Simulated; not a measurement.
# Monolayer GaSb (honeycomb type, a generated structure) with one Bi in place of Sb in a 2 × 2 cell: simulated STM, part 2 of 3

Aim: relax monolayer GaSb (honeycomb type, a generated structure) with one Bi in place of Sb in a 2 × 2 cell, then simulate its STM images at several biases.

DFT PBE+D3(BJ), scalar-relativistic, plane waves, PAW. Earlier steps stand in the parts before.

### 4 Relaxing the atoms

Input file input.yaml:

```yaml
crystal:
  lattice:
    - [8.705444968, 0.0, 0.0]
    - [-4.352722484, 7.5391364935, 0.0]
    - [0.0, 0.0, 20.7018626563]
  atoms:
    - { symbol: Ga, position: [0.1666666667, 0.3333333333, 0.5169516789] }
    - { symbol: Ga, position: [0.1666666667, 0.8333333333, 0.5169516789] }
    - { symbol: Ga, position: [0.6666666667, 0.3333333333, 0.5169516789] }
    - { symbol: Ga, position: [0.6666666667, 0.8333333333, 0.5169516789] }
    - { symbol: Bi, position: [0.3333333333, 0.1666666667, 0.4830483211], spin: 1.0 }
    - { symbol: Sb, position: [0.3333333333, 0.6666666667, 0.4830483211] }
    - { symbol: Sb, position: [0.8333333333, 0.1666666667, 0.4830483211] }
    - { symbol: Sb, position: [0.8333333333, 0.6666666667, 0.4830483211] }
basis:
  ecutwfc: 420.0
  fft_grid_basis: typed
kpoints:
  mp_grid: { grid: [6, 6, 1] }
hamiltonian:
  xc: pbe
  dispersion: d3bj
  pseudopotentials: { kind: paw }
scf:
  occupations: { method: gaussian, width: 0.05 }
output:
  forces: true
  eigenvalues: true
  populations: true
efield:
  axis: 3
  dipole_correction: true
  ramp_width: 0.04
magnetization:
  spin_polarized: true
relax:
  adjacent_minimum: "off"
  f_tol: 0.04
  max_steps: 40
```

Command:

```console
dft run input.yaml --threads 4 --pin off --max-ram 8847MiB --backend cpu --events-out ev --progress --plain --runs-dir out
```

Log:

```text
Warning: RAYON_NUM_THREADS=4 ignored (pool sized by the plan → 4); use --threads N
Engine: dft, x86_64-unknown-linux-gnu
Pseudopotentials: kind: paw
Pseudopotential: Ga, paw, valence charge 13, recommended cutoff 420 eV (normal), Ga.paw
Pseudopotential: Bi, paw, valence charge 15, recommended cutoff 420 eV (normal), Bi.paw
Pseudopotential: Sb, paw, valence charge 15, recommended cutoff 420 eV (normal), Sb.paw
Functional definition: PBE
  parameter kappa = 0.804
  parameter beta = 0.06672455060314922
  exchange = pbe_x(kappa = kappa, mu = beta*pi^2/3)
  correlation = pbe_c(beta = beta)
Crystal: 8 atoms, lattice volume = 1358.695 Å³
Basis set: ecut = 420 eV, 26595 PW (Γ), exchange–correlation on 120×120×288 points (8 copies of the dense FFT grid, shifted against one another)
Bands: 68, of which v1, the nominal top of the filled ones, is band 56 counted from 1 (55 counted from 0)
Symmetry: 6 space group operations
k-points: 7 of 36 (time reversal used)
Non-local potential: Ga, projectors of the file, l = 0: 2, l = 1: 2, l = 2: 3, l = 3: 1
Non-local potential: Bi, projectors of the file, l = 0: 2, l = 1: 2, l = 2: 2, l = 3: 2
Non-local potential: Sb, projectors of the file, l = 0: 2, l = 1: 2, l = 2: 2, l = 3: 2
PAW form: soft (Blöchl's): semilocal exchange-correlation on the pseudo side does not see the compensation charge
PAW one-centre angular grid: Ga, 590 points (default); XC on 64 Gauss nodes
PAW one-centre angular grid: Bi, 590 points (default); XC on 64 Gauss nodes
PAW one-centre angular grid: Sb, 590 points (default); XC on 64 Gauss nodes
Initial density: superposition of atomic densities (neutral atoms: chi_scale 0, normalization atom)
Starting moments: Σ|m| = 1 μB on 1 of 8 sites
Initial wavefunctions: pseudopotential atomic-orbital guess
Functional: x = pbe(κ = 0.804, μ = 0.2195149727645171), c = pbe(β = 0.06672455060314922)
iter 1 solved again at ethr=2.01e-3 eV; its pass at ethr=3.10e-3 eV (dr2=2.25e0 eV) is discarded
SCF iter   1: F=—  HF=-46981.586362 eV  |F-HF|=—  |Δ(HF+E_count)|=         —  Δρ=7.86e-3 (↑7.86e-3 ↓7.57e-3)  dr2=2.26e0  dr2_m=3.81e-1  M=0.000 μB ∫|m|=0.137 μB  β_m=0.30  ethr=2.01e-3  p=-0.000 e·Å  D=-1.63e-6 V/Å  ΔV_dip=0.00 eV  dr2_dipole=4.07e-2  V_vac-E_F(+/−)=5.46/5.46 eV  ⟨swp⟩=1.7  Hψ=5926  notcnv=0
efield: sawtooth ramp at fractional position 0.9800 (placed from the atoms, in the widest stretch of the axis that holds none; the zero of the levels goes with the place), width 0.0400; the density the first Hamiltonian is built on has a dipole p = -0.000 e·Å; the dipole correction subtracts the counter field D = -1.63e-6 V/Å, which shifts the + side's vacuum level by +0.00 eV against the − side's; the planar-averaged density in the ramp window peaks in size at 3.2e-6 e/Å³
preconditioner: auto → Resta (q_TF=auto, 1.800 Å⁻¹)  ε∞=1.4  [insulator: Δε(μ)=0.713 eV  Ē_g=13.048 eV  σ=0.050 eV  W_gap=1.00  n_scr=148 (ndim 8)  ℏωp=8.5 eV  f_vac=0.745  D(μ)=0.00/eV (n_scr^D=0)  ε∞_Penn≈1.4  vacuum switching on, ρ_ref=1.2e-2 e/Å³]
spin=Collinear: Resta preconditioning applied to the charge; magnetization (m = ρ↑ − ρ↓) channel mixes plain (no charge-response kernel on spin).
SCF iter   2: F=—  HF=-46981.251040 eV  |F-HF|=—  |Δ(HF+E_count)|=   3.35e-1  Δρ=5.40e-3 (↑5.40e-3 ↓5.18e-3)  dr2=7.93e-1  dr2_m=1.90e-1  M=0.000 μB ∫|m|=0.108 μB  β_m=0.30  ethr=2.01e-3  p=0.177 e·Å  D=2.36e-2 V/Å  ΔV_dip=-0.49 eV  dr2_dipole=2.45e-3  V_vac-E_F(+/−)=4.83/5.32 eV  ⟨swp⟩=3.3  Hψ=1719  notcnv=0  defer=15  κ⁻¹=1.0e0(r=1)
SCF iter   3: F=—  HF=-46981.146370 eV  |F-HF|=—  |Δ(HF+E_count)|=   1.05e-1  Δρ=3.50e-3 (↑3.50e-3 ↓3.38e-3)  dr2=2.19e-1  dr2_m=9.49e-2  M=0.000 μB ∫|m|=0.084 μB  β_m=0.30  ethr=7.08e-4  p=0.121 e·Å  D=1.62e-2 V/Å  ΔV_dip=-0.33 eV  dr2_dipole=3.76e-4  V_vac-E_F(+/−)=4.59/4.93 eV  ⟨swp⟩=2.8  Hψ=1191  notcnv=0  defer=36  κ⁻¹=2.3e-1(r=2)
SCF iter   4: F=—  HF=-46981.134575 eV  |F-HF|=—  |Δ(HF+E_count)|=   1.18e-2  Δρ=2.06e-3 (↑2.06e-3 ↓2.01e-3)  dr2=1.29e-2  dr2_m=4.74e-2  M=0.000 μB ∫|m|=0.065 μB  β_m=0.30  ethr=1.96e-4  p=0.134 e·Å  D=1.79e-2 V/Å  ΔV_dip=-0.37 eV  dr2_dipole=1.51e-4  V_vac-E_F(+/−)=4.23/4.60 eV  ⟨swp⟩=3.0  Hψ=1521  notcnv=0  defer=64  κ⁻¹=7.8e-3(r=3)
SCF iter   5: F=—  HF=-46981.143217 eV  |F-HF|=—  |Δ(HF+E_count)|=   8.64e-3  Δρ=1.41e-3 (↑1.40e-3 ↓1.41e-3)  dr2=2.16e-3  dr2_m=2.38e-2  M=0.000 μB ∫|m|=0.051 μB  β_m=0.30  ethr=1.15e-5  p=0.153 e·Å  D=2.04e-2 V/Å  ΔV_dip=-0.42 eV  dr2_dipole=1.52e-5  V_vac-E_F(+/−)=4.21/4.63 eV  ⟨swp⟩=2.0  Hψ=1618  notcnv=0  defer=64  κ⁻¹=1.1e-3(r=4)
SCF iter   6: F=—  HF=-46981.147498 eV  |F-HF|=—  |Δ(HF+E_count)|=   4.28e-3  Δρ=9.95e-4 (↑9.71e-4 ↓9.95e-4)  dr2=4.13e-4  dr2_m=1.19e-2  M=0.000 μB ∫|m|=0.041 μB  β_m=0.30  ethr=1.93e-6  p=0.151 e·Å  D=2.01e-2 V/Å  ΔV_dip=-0.42 eV  dr2_dipole=1.60e-5  V_vac-E_F(+/−)=4.20/4.62 eV  ⟨swp⟩=2.0  Hψ=1020  notcnv=0  defer=64  κ⁻¹=1.6e-4(r=5)
SCF iter   7: F=—  HF=-46981.149423 eV  |F-HF|=—  |Δ(HF+E_count)|=   1.92e-3  Δρ=6.92e-4 (↑6.92e-4 ↓6.92e-4)  dr2=9.11e-5  dr2_m=5.96e-3  M=0.000 μB ∫|m|=0.032 μB  β_m=0.30  ethr=3.69e-7  p=0.157 e·Å  D=2.09e-2 V/Å  ΔV_dip=-0.43 eV  dr2_dipole=1.04e-5  V_vac-E_F(+/−)=4.20/4.63 eV  ⟨swp⟩=2.5  Hψ=1672  notcnv=0  defer=64
Mixer restart at iter 7: flushing history
spin-set hold released at iteration 7 (site moments contracting): the magnetisation degrees of freedom join the quasi-Newton model from the next iteration; the mixer history was flushed
SCF iter   8: F=—  HF=-46981.150357 eV  |F-HF|=—  |Δ(HF+E_count)|=   9.34e-4  Δρ=4.91e-4 (↑4.89e-4 ↓4.91e-4)  dr2=1.81e-5  dr2_m=2.99e-3  M=0.000 μB ∫|m|=0.025 μB  β_m=0.65  ethr=3.57e-8  p=0.154 e·Å  D=2.06e-2 V/Å  ΔV_dip=-0.43 eV  dr2_dipole=2.94e-7  V_vac-E_F(+/−)=4.20/4.63 eV  ⟨swp⟩=16.9  Hψ=4943  notcnv=0
density mixer auto → msr1: gapped (density of states about μ 0.18 of a free-electron gas's, 148 screened modes)
SCF iter   9: F=—  HF=-46981.151672 eV  |F-HF|=—  |Δ(HF+E_count)|=   1.32e-3  Δρ=6.48e-5 (↑6.48e-5 ↓5.49e-5)  dr2=1.25e-3  dr2_m=6.26e-6  M=0.000 μB ∫|m|=0.007 μB  β_m=0.46  ethr=1.61e-8  p=0.165 e·Å  D=2.20e-2 V/Å  ΔV_dip=-0.45 eV  dr2_dipole=2.13e-4  V_vac-E_F(+/−)=4.19/4.64 eV  ⟨swp⟩=13.1  Hψ=4505  notcnv=0
SCF iter  10: F=—  HF=-46981.151420 eV  |F-HF|=—  |Δ(HF+E_count)|=   2.53e-4  Δρ=1.87e-5 (↑1.87e-5 ↓1.87e-5)  dr2=2.86e-7  dr2_m=4.32e-6  M=0.000 μB ∫|m|=0.006 μB  β_m=0.73  ethr=1.61e-8  p=0.155 e·Å  D=2.06e-2 V/Å  ΔV_dip=-0.43 eV  dr2_dipole=1.05e-8  V_vac-E_F(+/−)=4.20/4.63 eV  ⟨swp⟩=3.4  Hψ=1804  notcnv=0
iter 11 did not close the SCF: its close was put off for a magnetic moment that had not settled (scf_convergence_deferred on its scf_iter line)
SCF iter  11: F=-46981.151433 eV  HF=-46981.151431 eV  |F-HF|=2.59e-6  |Δ(HF+E_count)|=   1.11e-5  Δρ=9.30e-6 (↑9.30e-6 ↓9.27e-6)  dr2=2.45e-8  dr2_m=1.07e-6  M=0.000 μB ∫|m|=0.003 μB  β_m=0.86  ethr=2.55e-10  p=0.155 e·Å  D=2.06e-2 V/Å  ΔV_dip=-0.43 eV  dr2_dipole=7.27e-11  V_vac-E_F(+/−)=4.20/4.63 eV  ⟨swp⟩=10.8  Hψ=3421  notcnv=0
SCF iter  12: F=-46981.151435 eV  HF=-46981.151435 eV  |F-HF|=3.26e-8  |Δ(HF+E_count)|=   3.99e-6  Δρ=1.45e-6 (↑1.45e-6 ↓1.41e-6)  dr2=7.85e-8  dr2_m=1.34e-8  M=0.000 μB ∫|m|=0.000 μB  ethr=2.19e-11  p=0.155 e·Å  D=2.06e-2 V/Å  ΔV_dip=-0.43 eV  dr2_dipole=1.01e-12  V_vac-E_F(+/−)=4.20/4.63 eV  ⟨swp⟩=3.5  Hψ=3832  notcnv=0
WARN: the starting moments were not kept: the SCF closed with an absolute magnetisation of 4.5e-4 μB, where they sum to 1 μB in size (1 site). That is at most 0.1 of that sum. Measured as dr2_m measures the in/out step, that magnetisation stands 5.0e-9 eV from none, at or under the dr2_threshold of 4.0e-5 eV: it is no larger than a step whose dr2_m would equal this threshold. The system may hold no moment; this SCF shows only that its start led to no more than that. To try another start: raise the starting moments (crystal.atoms[].spin, magnetization.per_species, magnetization.initial_magnetization, or on a non-collinear deck that types none of these the spinor_matrix: blocks that start its atoms; where the total moment is fixed, keep their sum and leave initial_magnetization as it is; typed ones take the place of any that the run laid by itself, positive ones on a crystal's lanthanoids without a Hubbard term where scf.initial_density.shell_occupations: [] is typed) or, if the notice of its spin-set hold's release reads "site moments contracting" or "site moments show no strong build", lengthen the hold (scf.mixing.spin_hold: { on: { confirm: 4 } }). Each may lead to a state that holds a moment. A second SCF, from the converged charge density, with the starting moments and any scf.initial_density.shell_occupations laid on it anew, would have followed, and was not run: the deck does not ask for one (magnetization.retry_lost_moments is false, the default). To let it run, set magnetization.retry_lost_moments: true and run the deck again, where that key's refused combinations let it; where memory then withholds it, that run's warning says so.
SCF 1 converged in 12 iterations: F = -46981.151435 eV  dr2 = 7.85e-8
relax step   1: F+E_penalty+E_count = -46981.15143480 eV  Δ(F+E_penalty+E_count) = +0.000e0 eV  max|allowed force component| = 5.171e-1 eV/Å  Δτ_max = 0.0000 Å  (12 SCF iters, dr2 threshold 4.00e-5 eV, accepted)
[... 22 lines left out ...]
relax step   2: F+E_penalty+E_count = -46981.16013752 eV  Δ(F+E_penalty+E_count) = -8.703e-3 eV  max|allowed force component| = 5.069e-1 eV/Å  Δτ_max = 0.1352 Å  (9 SCF iters, dr2 threshold 1.67e-5 eV, accepted)
[... 16 lines left out ...]
relax step   3: F+E_penalty+E_count = -46981.21351577 eV  Δ(F+E_penalty+E_count) = -5.338e-2 eV  max|allowed force component| = 6.639e-2 eV/Å  Δτ_max = 0.0702 Å  (8 SCF iters, dr2 threshold 1.61e-5 eV, accepted)
[... 19 lines left out ...]
relax step   4: F+E_penalty+E_count = -46981.21765174 eV  Δ(F+E_penalty+E_count) = -4.136e-3 eV  max|allowed force component| = 3.673e-2 eV/Å  Δτ_max = 0.0381 Å  (10 SCF iters, accepted)
[... 20 lines left out ...]
relax step   5: F+E_penalty+E_count = -46981.21954109 eV  Δ(F+E_penalty+E_count) = -1.889e-3 eV  max|allowed force component| = 4.055e-2 eV/Å  Δτ_max = 0.0964 Å  (11 SCF iters, accepted)
[... 19 lines left out ...]
relax step   6: F+E_penalty+E_count = -46981.21989392 eV  Δ(F+E_penalty+E_count) = -3.528e-4 eV  max|allowed force component| = 1.990e-2 eV/Å  Δτ_max = 0.0279 Å  (10 SCF iters, accepted)
SCF converged after 10 iterations
Stability not checked: this state was not tested for a lower state beside it, because the mixer in use, unlike msr1, does not test its closes by its own steps (another_mixer; see scf.mixing.algorithm and scf.lower_state_search)
Magnetization: 0.0000 μB (56.0000 up, 56.0000 down)
Absolute magnetization: 0.0000 μB (∫|ρ↑−ρ↓|, with the PAW one-centre terms)
Spin contamination: 0.0000 ħ² per cell (⟨S²⟩ above its minimum at these occupations)
Per-site moments (μB) at R_I (Å): [(5.01733147434886e-7, 1.0720087550836503), (5.0173314751868e-7, 1.072008755083651), (5.017331474251782e-7, 1.072008755083651), (4.322920998181902e-7, 1.0750288046014058), (-1.0050539303092402e-6, 1.1072355021317757), (-3.265121780539171e-7, 1.072008755083651), (-3.2651217807159937e-7, 1.0720087550836503), (-3.2651217800280637e-7, 1.072008755083651)]
Free energy (F): -46981.219894 eV
Harris-Foulkes:  -46981.219894 eV  (|F-HF|=2.18e-11)
Internal energy: -46981.219894 eV  (E = F + TS)
E sigma→0 (E₀):  -46981.219894 eV
Fermi energy:    -2.244640 eV
Dipole field:    D = 0.019573 V/Å  (p = 0.146967 e·Å, saw-weighted, corrected)
Work function:   Φ+ = 4.1016 eV   Φ− = 4.5069 eV
Levels:          The Fermi level and band energies are counted from a zero that moves with the ramp; work functions are not
--- Per-component energies (eV) ---
  E_band       = -2075.366947
  E_kinetic    = 1380.869309
  E_local      = -62571.326995  (includes V_loc(G=0)·N_el)
  E_nonlocal   = 3338.330259
  E_hartree    = 29918.633295
  E_xc         = -838.063357
  E_vxc        = -657.453383  (∫ρ·V_xc dr)
  E_paw        = -32337.936996  (= ΣΔE_a)
  E_vpaw       = -3403.112200  (= ΣTr[D̂ρ^β])
  E_aug_tail   = -0.000914  (compensation charges beyond the density's cutoff)
  E_efield     = 0.001438  (sawtooth field / dipole correction)
  E_vefield    = 0.060334  (∫n·V_field dr)
  E_ewald      = 14129.413941
  E_disp       = -1.139874  (pairwise vdW)
  E_smearing   = -0.000000  (= −TS)
  E_closure    = -0.000000  (closes the sum)
  Σ components = -46981.219894   (vs F -46981.219894, Δ=0.00e0)
--- Forces (eV/Å), atoms counted from 1 ---
  atom   1  Ga     0.00360710    -0.00208256     0.00273065
  atom   2  Ga     0.00000000     0.00416512     0.00273065
  atom   3  Ga    -0.00360710    -0.00208256     0.00273065
  atom   4  Ga     0.00000000    -0.00000000     0.01989587
  atom   5  Bi     0.00000000     0.00000000    -0.00534877
  atom   6  Sb    -0.00161674    -0.00093343    -0.00758252
  atom   7  Sb     0.00000000     0.00186686    -0.00758252
  atom   8  Sb     0.00161674    -0.00093343    -0.00758252
  max |Σ_I F_I| component: 8.50e-6 eV/Å
--- Band table (eV; the first three rows and the last of 14) ---
  k-point 0 ↑: bands = ["-30.7932", "-30.7925", "-30.7925", "-30.7899", "-30.7899", "-30.7879", "-30.7500", "-30.7479", "-30.7479", "-30.7475", "-30.7473", "-30.7473", "-30.7465", "-30.7462", "-30.7462", "-24.6092", "-24.6092", "-24.5583", "-24.5572", "-24.5572", "-17.3284", "-17.2944", "-17.2944", "-17.2698", "-17.2563", "-17.2563", "-17.2466", "-17.2355", "-17.2355", "-17.2247", "-17.2221", "-17.2221", "-17.2177", "-17.2177", "-17.1673", "-17.1595", "-17.1595", "-17.1397", "-17.1397", "-17.1387", "-13.2222", "-12.0248", "-11.2504", "-11.2504", "-8.5727", "-8.4099", "-8.4099", "-5.4222", "-4.1368", "-3.9603", "-3.9603", "-3.5763", "-3.3191", "-3.3191", "-2.6459", "-2.6459", "-1.8455", "-1.5403", "-1.5403", "-1.3734", "-0.4782", "-0.3775", "-0.3775", "0.1351", "1.5360", "1.5360", "1.8460", "2.0722"]
[... 3 lines left out ...]
--- Relaxed structure (6 steps of the walk, 6 accepted, 0 SCFs on fresh bases) ---
  F+E_penalty+E_count = -46981.21989392 eV   max|allowed force component| = 1.990e-2 eV/Å
  atoms:
    - { symbol: Ga, position: [0.16781858692727228, 0.33218141307272764, 0.5179805555662397] }
    - { symbol: Ga, position: [0.16781858692727236, 0.8356371738545447, 0.5179805555662397] }
    - { symbol: Ga, position: [0.6643628261454554, 0.33218141307272764, 0.5179805555662397] }
    - { symbol: Ga, position: [0.6666666666666665, 0.8333333333333334, 0.5169582494015763] }
    - { symbol: Bi, position: [0.33333333333333337, 0.16666666666666669, 0.4702450329622646] }
    - { symbol: Sb, position: [0.3314044358284005, 0.6657022179142003, 0.4862850169791469] }
    - { symbol: Sb, position: [0.8342977820857999, 0.1685955641715995, 0.4862850169791469] }
    - { symbol: Sb, position: [0.8342977820857999, 0.6657022179142003, 0.4862850169791469] }
--- Löwdin populations: 8 sites ---
  site symbol       q [e]    m [muB]
     0     Ga     13.1422     0.0000
     1     Ga     13.1422     0.0000
     2     Ga     13.1422     0.0000
     3     Ga     13.1586     0.0000
     4     Bi     14.8127    -0.0000
     5     Sb     14.7816    -0.0000
     6     Sb     14.7816    -0.0000
     7     Sb     14.7816    -0.0000
  spilling = 0.002296 (of n_electrons = 112.000000)
```

Run time: 3.1 min. Hardware: 4 threads of Intel Xeon 6975P-C (Granite Rapids), shared host; peak memory 2.9 GiB.

Step by step:

```
step  energy from step 1 (eV/cell)  largest force component (eV/Å)
   1                        0.0000                          0.5171
   2                       -0.0087                          0.5069
   3                       -0.0621                          0.0664
   4                       -0.0662                          0.0367
   5                       -0.0681                          0.0406
   6                       -0.0685                          0.0199
```

Step 1 is the start.

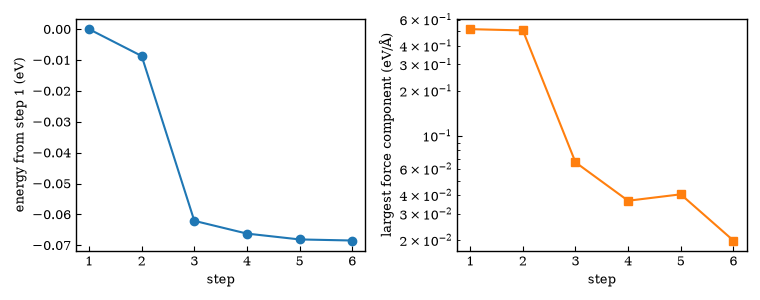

Energy and largest force along the relaxation.

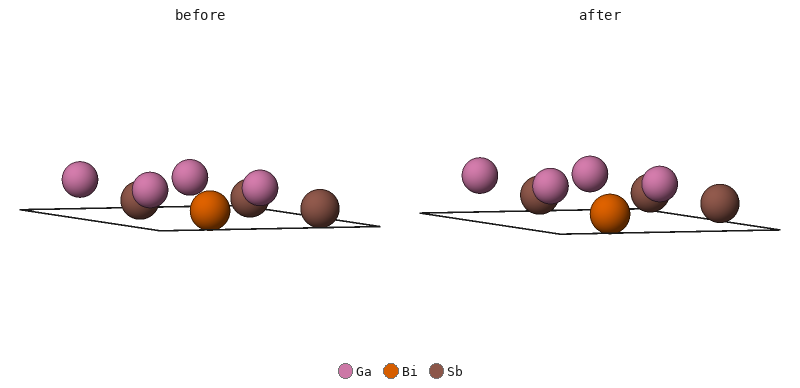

The structure before (left) and after (right) the relaxation, drawn at the same scale.

From the log: gap on the mesh 0.80 eV; dipole along +c 0.147 e·Å per cell.

(Continued in part 3 of 3.)
